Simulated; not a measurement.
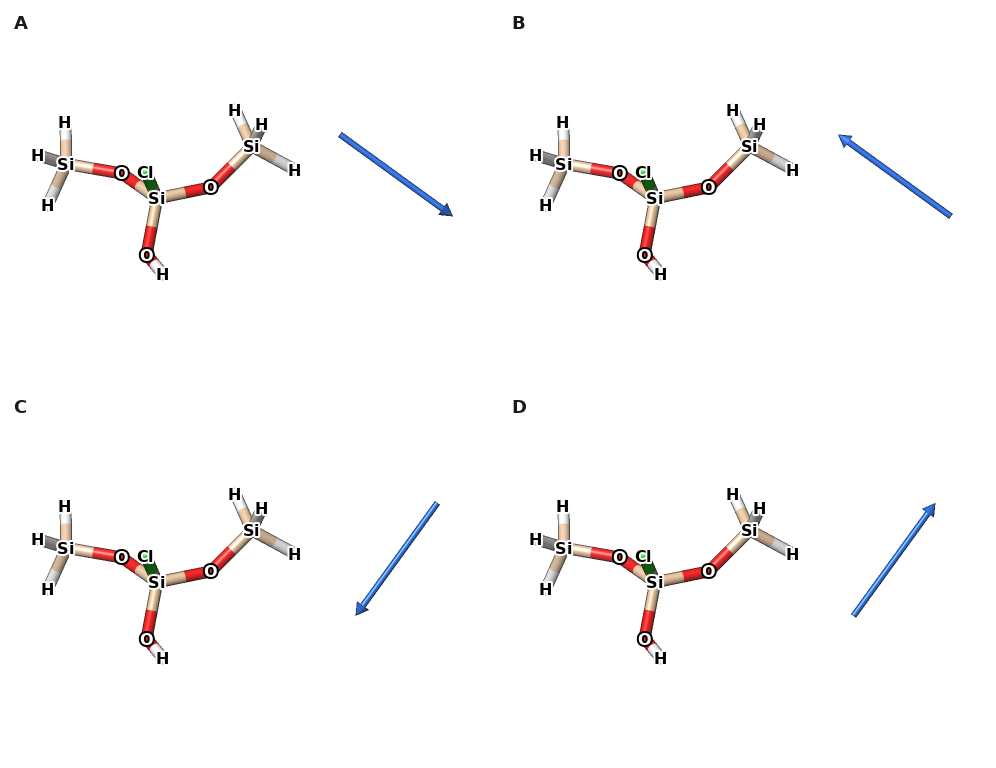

The same molecule four times, each with an arrow. Computed geometry: PBE0-D4/def2-TZVP optimisation. Level of theory: RKS PBE0-D4/def2-TZVP.

Which arrow points along the dipole moment, from the negative to the positive end?

A. The dipole moment is 0.80 D.

Cost: the PBE0-D4/def2-TZVP vibrational analysis behind this (14 atoms in its input) took 4.6 min on one NVIDIA H100 GPU, with 4 threads of AMD EPYC 7R13. The host and GPU were shared, so the time is rough. The program was a development build.
